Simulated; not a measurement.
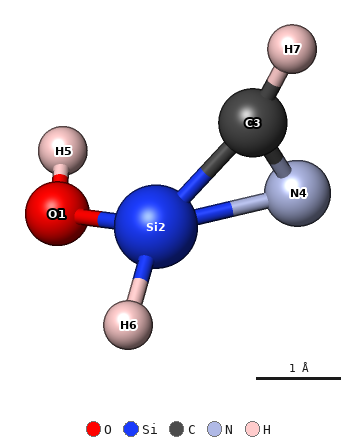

*The starting structure (ball-and-stick view, seen at a tilt; atoms are numbered from 1 in the order of the input).*

# Molecular dynamics, with input and output: CH3NOSi (part 1 of 4)

CH3NOSi, computed with UKS B3LYP-D4/6-31G*.

It belongs to a series of runs on one base structure; here: dynamics from the start. Figures and captions count atoms from 1; the log counts them from 0 in places.

Input file
```yaml
crystal:
  periodic: [false, false, false]
  atoms:
    - { symbol: O, position_ang: [-0.98175, 1.10412, -1.005084] }
    - { symbol: Si, position_ang: [-0.011588, 0.557138, 0.212387] }
    - { symbol: C, position_ang: [0.795671, -1.021827, 0.274352] }
    - { symbol: "N", position_ang: [-0.283667, -1.024308, 0.999031] }
    - { symbol: H, position_ang: [-1.299981, 0.446668, -1.640184] }
    - { symbol: H, position_ang: [0.362771, 1.731221, 1.008971] }
    - { symbol: H, position_ang: [1.479844, -1.861012, 0.104827] }
magnetization:
  spin_polarized: true
basis:
  gaussian: { orbitals: "6-31G*" }
hamiltonian:
  xc: b3lyp
  dispersion: d4
md:
  timestep: 0.25
  n_steps: 266
  ensemble: nvt_langevin
  temperature: 200.0
  initial_velocities: maxwell_boltzmann
  seed: 670237
  friction: 0.001
```

Run as:
```bash
dft run input.yaml --threads 2 --pin off --max-ram 3072MiB --backend cpu --events-out ev --progress --plain --runs-dir out
```

The program's output
```
Engine: dft, aarch64-unknown-linux-gnu
Functional definition: B3LYP
  parameter a0 = 0.2
  parameter ax = 0.72
  parameter ac = 0.81
  exchange = (1 - a0 - ax)*slater_x + ax*b88_x + a0*exact_x
  correlation = (1 - ac)*vwn_rpa_c + ac*lyp_c
734 factors; integrals over basis functions are off by at most 4.8e-4 eV
mean field evaluation 1: about -12491.4927 eV, gradient 4.5e1 eV
mean field evaluation 2: about -12477.1534 eV, gradient 7.2e1 eV
mean field evaluation 4: about -12499.4712 eV, gradient 5.5e0 eV
mean field evaluation 8: about -12499.6054 eV, gradient 9.9e-2 eV
mean field evaluation 16: about -12499.6055 eV, gradient 1.7e-5 eV
mean field -12499.60548120 eV, -459.3520288974 hartree, gradient 1.7e-5 eV, S^2 0.000000; 0 other end points of the search recorded, 0 dependent functions left out
the calculation of the forces begins
reference -12499.60568851 eV, -459.3520365158 hartree; 19, 19 occupied and 51, 51 virtual orbitals, 734 factors
md step     0: t =     0.00 fs  T =   171.4 K  F+E_penalty+E_count = -12499.81476175 eV  E_kin = 0.155112 eV  (29 SCF iters)
these checks for a lower state are left out or cut short: starts, cluster_reference, orbital_swaps, neighbouring_geometries, increment
734 factors; integrals over basis functions are off by at most 4.8e-4 eV
mean field -12499.60475984 eV, -459.3520023877 hartree, gradient 2.1e-5 eV, S^2 0.000000; 0 other end points of the search recorded, 0 dependent functions left out
the calculation of the forces begins
reference -12499.60496715 eV, -459.3520100061 hartree; 19, 19 occupied and 51, 51 virtual orbitals, 734 factors
md step     1: t =     0.25 fs  T =   168.6 K  F+E_penalty+E_count = -12499.81404506 eV  E_kin = 0.152545 eV  (29 SCF iters)
[... from here on the SCF iterations and repeated set-up lines of each step are left out, up to the last step ...]
md step     2: t =     0.50 fs  T =   166.6 K  F+E_penalty+E_count = -12499.81187937 eV  E_kin = 0.150766 eV  (28 SCF iters)
md step     3: t =     0.75 fs  T =   161.8 K  F+E_penalty+E_count = -12499.80839277 eV  E_kin = 0.146396 eV  (29 SCF iters)
md step     4: t =     1.00 fs  T =   157.5 K  F+E_penalty+E_count = -12499.80387854 eV  E_kin = 0.142495 eV  (28 SCF iters)
md step     5: t =     1.25 fs  T =   152.1 K  F+E_penalty+E_count = -12499.79867136 eV  E_kin = 0.137604 eV  (29 SCF iters)
md step     6: t =     1.50 fs  T =   146.3 K  F+E_penalty+E_count = -12499.79312138 eV  E_kin = 0.132405 eV  (29 SCF iters)
md step     7: t =     1.75 fs  T =   139.9 K  F+E_penalty+E_count = -12499.78759264 eV  E_kin = 0.126589 eV  (29 SCF iters)
md step     8: t =     2.00 fs  T =   133.2 K  F+E_penalty+E_count = -12499.78226981 eV  E_kin = 0.120543 eV  (28 SCF iters)
md step     9: t =     2.25 fs  T =   128.4 K  F+E_penalty+E_count = -12499.77724448 eV  E_kin = 0.116198 eV  (27 SCF iters)
md step    10: t =     2.50 fs  T =   122.6 K  F+E_penalty+E_count = -12499.77276919 eV  E_kin = 0.110967 eV  (28 SCF iters)
md step    11: t =     2.75 fs  T =   120.1 K  F+E_penalty+E_count = -12499.76890368 eV  E_kin = 0.108711 eV  (29 SCF iters)
md step    12: t =     3.00 fs  T =   117.0 K  F+E_penalty+E_count = -12499.76551338 eV  E_kin = 0.105819 eV  (29 SCF iters)
md step    13: t =     3.25 fs  T =   113.4 K  F+E_penalty+E_count = -12499.76260688 eV  E_kin = 0.102619 eV  (29 SCF iters)
md step    14: t =     3.50 fs  T =   110.2 K  F+E_penalty+E_count = -12499.76013617 eV  E_kin = 0.099750 eV  (28 SCF iters)
md step    15: t =     3.75 fs  T =   108.2 K  F+E_penalty+E_count = -12499.75790319 eV  E_kin = 0.097894 eV  (28 SCF iters)
md step    16: t =     4.00 fs  T =   104.7 K  F+E_penalty+E_count = -12499.75578431 eV  E_kin = 0.094699 eV  (28 SCF iters)
md step    17: t =     4.25 fs  T =   101.2 K  F+E_penalty+E_count = -12499.75374085 eV  E_kin = 0.091530 eV  (29 SCF iters)
md step    18: t =     4.50 fs  T =    99.3 K  F+E_penalty+E_count = -12499.75174479 eV  E_kin = 0.089818 eV  (28 SCF iters)
md step    19: t =     4.75 fs  T =    94.7 K  F+E_penalty+E_count = -12499.74979384 eV  E_kin = 0.085649 eV  (29 SCF iters)
md step    20: t =     5.00 fs  T =    89.8 K  F+E_penalty+E_count = -12499.74788201 eV  E_kin = 0.081252 eV  (31 SCF iters)
md step    21: t =     5.25 fs  T =    85.3 K  F+E_penalty+E_count = -12499.74612374 eV  E_kin = 0.077211 eV  (28 SCF iters)
md step    22: t =     5.50 fs  T =    84.9 K  F+E_penalty+E_count = -12499.74456690 eV  E_kin = 0.076777 eV  (28 SCF iters)
md step    23: t =     5.75 fs  T =    82.9 K  F+E_penalty+E_count = -12499.74313637 eV  E_kin = 0.074997 eV  (29 SCF iters)
md step    24: t =     6.00 fs  T =    81.8 K  F+E_penalty+E_count = -12499.74192286 eV  E_kin = 0.074039 eV  (29 SCF iters)
md step    25: t =     6.25 fs  T =    81.8 K  F+E_penalty+E_count = -12499.74096447 eV  E_kin = 0.074020 eV  (29 SCF iters)
md step    26: t =     6.50 fs  T =    80.3 K  F+E_penalty+E_count = -12499.74015944 eV  E_kin = 0.072626 eV  (28 SCF iters)
md step    27: t =     6.75 fs  T =    78.3 K  F+E_penalty+E_count = -12499.73956244 eV  E_kin = 0.070830 eV  (28 SCF iters)
md step    28: t =     7.00 fs  T =    78.1 K  F+E_penalty+E_count = -12499.73925496 eV  E_kin = 0.070623 eV  (28 SCF iters)
md step    29: t =     7.25 fs  T =    79.1 K  F+E_penalty+E_count = -12499.73916276 eV  E_kin = 0.071603 eV  (27 SCF iters)
md step    30: t =     7.50 fs  T =    81.1 K  F+E_penalty+E_count = -12499.73921250 eV  E_kin = 0.073376 eV  (28 SCF iters)
md step    31: t =     7.75 fs  T =    82.1 K  F+E_penalty+E_count = -12499.73916921 eV  E_kin = 0.074312 eV  (29 SCF iters)
md step    32: t =     8.00 fs  T =    82.6 K  F+E_penalty+E_count = -12499.73882087 eV  E_kin = 0.074778 eV  (28 SCF iters)
md step    33: t =     8.25 fs  T =    82.9 K  F+E_penalty+E_count = -12499.73812055 eV  E_kin = 0.075004 eV  (29 SCF iters)
md step    34: t =     8.50 fs  T =    83.8 K  F+E_penalty+E_count = -12499.73693722 eV  E_kin = 0.075809 eV  (27 SCF iters)
md step    35: t =     8.75 fs  T =    82.6 K  F+E_penalty+E_count = -12499.73513232 eV  E_kin = 0.074699 eV  (29 SCF iters)
md step    36: t =     9.00 fs  T =    78.7 K  F+E_penalty+E_count = -12499.73279871 eV  E_kin = 0.071167 eV  (29 SCF iters)
md step    37: t =     9.25 fs  T =    74.2 K  F+E_penalty+E_count = -12499.73013831 eV  E_kin = 0.067122 eV  (29 SCF iters)
md step    38: t =     9.50 fs  T =    69.0 K  F+E_penalty+E_count = -12499.72728795 eV  E_kin = 0.062393 eV  (28 SCF iters)
md step    39: t =     9.75 fs  T =    64.7 K  F+E_penalty+E_count = -12499.72435779 eV  E_kin = 0.058524 eV  (28 SCF iters)
md step    40: t =    10.00 fs  T =    60.9 K  F+E_penalty+E_count = -12499.72162521 eV  E_kin = 0.055135 eV  (29 SCF iters)
md step    41: t =    10.25 fs  T =    58.2 K  F+E_penalty+E_count = -12499.71942652 eV  E_kin = 0.052648 eV  (28 SCF iters)
md step    42: t =    10.50 fs  T =    57.0 K  F+E_penalty+E_count = -12499.71793849 eV  E_kin = 0.051616 eV  (30 SCF iters)
md step    43: t =    10.75 fs  T =    55.4 K  F+E_penalty+E_count = -12499.71720588 eV  E_kin = 0.050126 eV  (27 SCF iters)
md step    44: t =    11.00 fs  T =    57.6 K  F+E_penalty+E_count = -12499.71721677 eV  E_kin = 0.052131 eV  (28 SCF iters)
md step    45: t =    11.25 fs  T =    58.4 K  F+E_penalty+E_count = -12499.71800343 eV  E_kin = 0.052802 eV  (28 SCF iters)
md step    46: t =    11.50 fs  T =    59.4 K  F+E_penalty+E_count = -12499.71949540 eV  E_kin = 0.053713 eV  (28 SCF iters)
md step    47: t =    11.75 fs  T =    61.2 K  F+E_penalty+E_count = -12499.72151272 eV  E_kin = 0.055338 eV  (28 SCF iters)
md step    48: t =    12.00 fs  T =    63.5 K  F+E_penalty+E_count = -12499.72387575 eV  E_kin = 0.057424 eV  (28 SCF iters)
md step    49: t =    12.25 fs  T =    67.2 K  F+E_penalty+E_count = -12499.72637612 eV  E_kin = 0.060779 eV  (29 SCF iters)
md step    50: t =    12.50 fs  T =    68.2 K  F+E_penalty+E_count = -12499.72874854 eV  E_kin = 0.061680 eV  (29 SCF iters)
md step    51: t =    12.75 fs  T =    71.6 K  F+E_penalty+E_count = -12499.73078466 eV  E_kin = 0.064752 eV  (28 SCF iters)
md step    52: t =    13.00 fs  T =    75.2 K  F+E_penalty+E_count = -12499.73240647 eV  E_kin = 0.068077 eV  (28 SCF iters)
md step    53: t =    13.25 fs  T =    76.8 K  F+E_penalty+E_count = -12499.73348165 eV  E_kin = 0.069453 eV  (28 SCF iters)
md step    54: t =    13.50 fs  T =    79.5 K  F+E_penalty+E_count = -12499.73391190 eV  E_kin = 0.071894 eV  (29 SCF iters)
md step    55: t =    13.75 fs  T =    79.2 K  F+E_penalty+E_count = -12499.73382546 eV  E_kin = 0.071658 eV  (28 SCF iters)
md step    56: t =    14.00 fs  T =    78.5 K  F+E_penalty+E_count = -12499.73336531 eV  E_kin = 0.070989 eV  (28 SCF iters)
md step    57: t =    14.25 fs  T =    77.6 K  F+E_penalty+E_count = -12499.73265993 eV  E_kin = 0.070203 eV  (27 SCF iters)
md step    58: t =    14.50 fs  T =    75.4 K  F+E_penalty+E_count = -12499.73180931 eV  E_kin = 0.068216 eV  (29 SCF iters)
md step    59: t =    14.75 fs  T =    73.4 K  F+E_penalty+E_count = -12499.73094535 eV  E_kin = 0.066397 eV  (28 SCF iters)
md step    60: t =    15.00 fs  T =    71.0 K  F+E_penalty+E_count = -12499.73020907 eV  E_kin = 0.064229 eV  (28 SCF iters)
md step    61: t =    15.25 fs  T =    69.1 K  F+E_penalty+E_count = -12499.72960449 eV  E_kin = 0.062504 eV  (27 SCF iters)
md step    62: t =    15.50 fs  T =    70.2 K  F+E_penalty+E_count = -12499.72908287 eV  E_kin = 0.063507 eV  (28 SCF iters)
md step    63: t =    15.75 fs  T =    68.7 K  F+E_penalty+E_count = -12499.72858430 eV  E_kin = 0.062124 eV  (29 SCF iters)
md step    64: t =    16.00 fs  T =    67.9 K  F+E_penalty+E_count = -12499.72811372 eV  E_kin = 0.061420 eV  (31 SCF iters)
md step    65: t =    16.25 fs  T =    68.4 K  F+E_penalty+E_count = -12499.72759779 eV  E_kin = 0.061853 eV  (28 SCF iters)
md step    66: t =    16.50 fs  T =    68.3 K  F+E_penalty+E_count = -12499.72689366 eV  E_kin = 0.061774 eV  (28 SCF iters)
md step    67: t =    16.75 fs  T =    67.2 K  F+E_penalty+E_count = -12499.72589956 eV  E_kin = 0.060840 eV  (28 SCF iters)
md step    68: t =    17.00 fs  T =    66.8 K  F+E_penalty+E_count = -12499.72455296 eV  E_kin = 0.060420 eV  (29 SCF iters)
md step    69: t =    17.25 fs  T =    66.0 K  F+E_penalty+E_count = -12499.72288828 eV  E_kin = 0.059719 eV  (28 SCF iters)
md step    70: t =    17.50 fs  T =    63.9 K  F+E_penalty+E_count = -12499.72094478 eV  E_kin = 0.057842 eV  (28 SCF iters)
md step    71: t =    17.75 fs  T =    60.9 K  F+E_penalty+E_count = -12499.71886406 eV  E_kin = 0.055120 eV  (28 SCF iters)
md step    72: t =    18.00 fs  T =    58.5 K  F+E_penalty+E_count = -12499.71685689 eV  E_kin = 0.052918 eV  (28 SCF iters)
md step    73: t =    18.25 fs  T =    56.2 K  F+E_penalty+E_count = -12499.71508770 eV  E_kin = 0.050867 eV  (27 SCF iters)
md step    74: t =    18.50 fs  T =    54.9 K  F+E_penalty+E_count = -12499.71373316 eV  E_kin = 0.049690 eV  (28 SCF iters)
md step    75: t =    18.75 fs  T =    53.8 K  F+E_penalty+E_count = -12499.71306500 eV  E_kin = 0.048658 eV  (28 SCF iters)
md step    76: t =    19.00 fs  T =    53.4 K  F+E_penalty+E_count = -12499.71332042 eV  E_kin = 0.048285 eV  (28 SCF iters)
md step    77: t =    19.25 fs  T =    55.8 K  F+E_penalty+E_count = -12499.71454084 eV  E_kin = 0.050522 eV  (28 SCF iters)
md step    78: t =    19.50 fs  T =    60.0 K  F+E_penalty+E_count = -12499.71677500 eV  E_kin = 0.054244 eV  (28 SCF iters)
md step    79: t =    19.75 fs  T =    64.2 K  F+E_penalty+E_count = -12499.71997317 eV  E_kin = 0.058100 eV  (28 SCF iters)
md step    80: t =    20.00 fs  T =    70.0 K  F+E_penalty+E_count = -12499.72400936 eV  E_kin = 0.063328 eV  (28 SCF iters)
md step    81: t =    20.25 fs  T =    76.5 K  F+E_penalty+E_count = -12499.72862881 eV  E_kin = 0.069189 eV  (28 SCF iters)
md step    82: t =    20.50 fs  T =    82.7 K  F+E_penalty+E_count = -12499.73344934 eV  E_kin = 0.074848 eV  (28 SCF iters)
md step    83: t =    20.75 fs  T =    88.4 K  F+E_penalty+E_count = -12499.73815385 eV  E_kin = 0.079961 eV  (28 SCF iters)
md step    84: t =    21.00 fs  T =    95.6 K  F+E_penalty+E_count = -12499.74242105 eV  E_kin = 0.086525 eV  (28 SCF iters)
md step    85: t =    21.25 fs  T =    97.7 K  F+E_penalty+E_count = -12499.74586752 eV  E_kin = 0.088358 eV  (28 SCF iters)
md step    86: t =    21.50 fs  T =    97.8 K  F+E_penalty+E_count = -12499.74830118 eV  E_kin = 0.088517 eV  (29 SCF iters)
md step    87: t =    21.75 fs  T =    97.3 K  F+E_penalty+E_count = -12499.74968111 eV  E_kin = 0.088057 eV  (31 SCF iters)
md step    88: t =    22.00 fs  T =    99.1 K  F+E_penalty+E_count = -12499.75000069 eV  E_kin = 0.089646 eV  (28 SCF iters)
md step    89: t =    22.25 fs  T =    95.2 K  F+E_penalty+E_count = -12499.74929220 eV  E_kin = 0.086100 eV  (28 SCF iters)
md step    90: t =    22.50 fs  T =    94.2 K  F+E_penalty+E_count = -12499.74766987 eV  E_kin = 0.085234 eV  (28 SCF iters)
md step    91: t =    22.75 fs  T =    90.8 K  F+E_penalty+E_count = -12499.74533140 eV  E_kin = 0.082120 eV  (29 SCF iters)
md step    92: t =    23.00 fs  T =    89.6 K  F+E_penalty+E_count = -12499.74253704 eV  E_kin = 0.081061 eV  (28 SCF iters)
md step    93: t =    23.25 fs  T =    87.0 K  F+E_penalty+E_count = -12499.73948510 eV  E_kin = 0.078752 eV  (28 SCF iters)
md step    94: t =    23.50 fs  T =    83.7 K  F+E_penalty+E_count = -12499.73639958 eV  E_kin = 0.075763 eV  (28 SCF iters)
md step    95: t =    23.75 fs  T =    81.0 K  F+E_penalty+E_count = -12499.73354227 eV  E_kin = 0.073287 eV  (29 SCF iters)
md step    96: t =    24.00 fs  T =    80.3 K  F+E_penalty+E_count = -12499.73121607 eV  E_kin = 0.072694 eV  (28 SCF iters)
md step    97: t =    24.25 fs  T =    77.7 K  F+E_penalty+E_count = -12499.72950918 eV  E_kin = 0.070284 eV  (28 SCF iters)
md step    98: t =    24.50 fs  T =    80.4 K  F+E_penalty+E_count = -12499.72845189 eV  E_kin = 0.072737 eV  (29 SCF iters)
md step    99: t =    24.75 fs  T =    81.3 K  F+E_penalty+E_count = -12499.72807817 eV  E_kin = 0.073597 eV  (27 SCF iters)
md step   100: t =    25.00 fs  T =    79.8 K  F+E_penalty+E_count = -12499.72842321 eV  E_kin = 0.072177 eV  (28 SCF iters)
md step   101: t =    25.25 fs  T =    82.3 K  F+E_penalty+E_count = -12499.72941155 eV  E_kin = 0.074493 eV  (28 SCF iters)
md step   102: t =    25.50 fs  T =    83.9 K  F+E_penalty+E_count = -12499.73089716 eV  E_kin = 0.075894 eV  (28 SCF iters)
md step   103: t =    25.75 fs  T =    84.8 K  F+E_penalty+E_count = -12499.73270790 eV  E_kin = 0.076734 eV  (28 SCF iters)
md step   104: t =    26.00 fs  T =    86.7 K  F+E_penalty+E_count = -12499.73467100 eV  E_kin = 0.078479 eV  (28 SCF iters)
md step   105: t =    26.25 fs  T =    91.2 K  F+E_penalty+E_count = -12499.73670358 eV  E_kin = 0.082513 eV  (29 SCF iters)
md step   106: t =    26.50 fs  T =    92.4 K  F+E_penalty+E_count = -12499.73868052 eV  E_kin = 0.083578 eV  (30 SCF iters)
md step   107: t =    26.75 fs  T =    96.8 K  F+E_penalty+E_count = -12499.74054632 eV  E_kin = 0.087604 eV  (30 SCF iters)
md step   108: t =    27.00 fs  T =    98.4 K  F+E_penalty+E_count = -12499.74226945 eV  E_kin = 0.089003 eV  (28 SCF iters)
md step   109: t =    27.25 fs  T =   101.2 K  F+E_penalty+E_count = -12499.74383578 eV  E_kin = 0.091563 eV  (32 SCF iters)
md step   110: t =    27.50 fs  T =   100.0 K  F+E_penalty+E_count = -12499.74523775 eV  E_kin = 0.090460 eV  (28 SCF iters)
md step   111: t =    27.75 fs  T =   102.2 K  F+E_penalty+E_count = -12499.74651783 eV  E_kin = 0.092513 eV  (29 SCF iters)
md step   112: t =    28.00 fs  T =   103.9 K  F+E_penalty+E_count = -12499.74778616 eV  E_kin = 0.093993 eV  (28 SCF iters)
md step   113: t =    28.25 fs  T =   105.0 K  F+E_penalty+E_count = -12499.74904550 eV  E_kin = 0.095050 eV  (28 SCF iters)
md step   114: t =    28.50 fs  T =   105.8 K  F+E_penalty+E_count = -12499.75011297 eV  E_kin = 0.095768 eV  (29 SCF iters)
md step   115: t =    28.75 fs  T =   107.8 K  F+E_penalty+E_count = -12499.75086952 eV  E_kin = 0.097573 eV  (29 SCF iters)
md step   116: t =    29.00 fs  T =   107.0 K  F+E_penalty+E_count = -12499.75120903 eV  E_kin = 0.096855 eV  (29 SCF iters)
md step   117: t =    29.25 fs  T =   103.0 K  F+E_penalty+E_count = -12499.75095689 eV  E_kin = 0.093172 eV  (29 SCF iters)
md step   118: t =    29.50 fs  T =    98.4 K  F+E_penalty+E_count = -12499.75005392 eV  E_kin = 0.089060 eV  (28 SCF iters)
md step   119: t =    29.75 fs  T =    95.1 K  F+E_penalty+E_count = -12499.74855432 eV  E_kin = 0.086010 eV  (29 SCF iters)
md step   120: t =    30.00 fs  T =    92.7 K  F+E_penalty+E_count = -12499.74659623 eV  E_kin = 0.083861 eV  (29 SCF iters)
md step   121: t =    30.25 fs  T =    92.5 K  F+E_penalty+E_count = -12499.74425793 eV  E_kin = 0.083679 eV  (29 SCF iters)
md step   122: t =    30.50 fs  T =    89.4 K  F+E_penalty+E_count = -12499.74161597 eV  E_kin = 0.080900 eV  (29 SCF iters)
md step   123: t =    30.75 fs  T =    85.1 K  F+E_penalty+E_count = -12499.73882576 eV  E_kin = 0.076970 eV  (28 SCF iters)
md step   124: t =    31.00 fs  T =    81.7 K  F+E_penalty+E_count = -12499.73609653 eV  E_kin = 0.073956 eV  (29 SCF iters)
md step   125: t =    31.25 fs  T =    79.3 K  F+E_penalty+E_count = -12499.73367876 eV  E_kin = 0.071785 eV  (27 SCF iters)
md step   126: t =    31.50 fs  T =    76.3 K  F+E_penalty+E_count = -12499.73177730 eV  E_kin = 0.069027 eV  (27 SCF iters)
md step   127: t =    31.75 fs  T =    76.9 K  F+E_penalty+E_count = -12499.73046021 eV  E_kin = 0.069563 eV  (28 SCF iters)
md step   128: t =    32.00 fs  T =    77.7 K  F+E_penalty+E_count = -12499.72973919 eV  E_kin = 0.070328 eV  (28 SCF iters)
md step   129: t =    32.25 fs  T =    77.2 K  F+E_penalty+E_count = -12499.72959161 eV  E_kin = 0.069887 eV  (29 SCF iters)
md step   130: t =    32.50 fs  T =    77.9 K  F+E_penalty+E_count = -12499.73004048 eV  E_kin = 0.070501 eV  (28 SCF iters)
md step   131: t =    32.75 fs  T =    82.3 K  F+E_penalty+E_count = -12499.73100707 eV  E_kin = 0.074433 eV  (28 SCF iters)
md step   132: t =    33.00 fs  T =    84.7 K  F+E_penalty+E_count = -12499.73235051 eV  E_kin = 0.076603 eV  (31 SCF iters)
md step   133: t =    33.25 fs  T =    85.9 K  F+E_penalty+E_count = -12499.73385882 eV  E_kin = 0.077700 eV  (28 SCF iters)
md step   134: t =    33.50 fs  T =    87.6 K  F+E_penalty+E_count = -12499.73532845 eV  E_kin = 0.079232 eV  (27 SCF iters)
md step   135: t =    33.75 fs  T =    91.6 K  F+E_penalty+E_count = -12499.73668207 eV  E_kin = 0.082862 eV  (26 SCF iters)
md step   136: t =    34.00 fs  T =    91.0 K  F+E_penalty+E_count = -12499.73779429 eV  E_kin = 0.082376 eV  (28 SCF iters)
md step   137: t =    34.25 fs  T =    89.6 K  F+E_penalty+E_count = -12499.73847372 eV  E_kin = 0.081092 eV  (28 SCF iters)
md step   138: t =    34.50 fs  T =    89.5 K  F+E_penalty+E_count = -12499.73867848 eV  E_kin = 0.080991 eV  (28 SCF iters)
```

The B3LYP-D4/6-31G* dynamics run behind this (7 atoms in its input) took 13 min on 2 threads of Arm Neoverse N1, with a peak memory of 0.17 GiB. The host was shared, and the program was a development build.
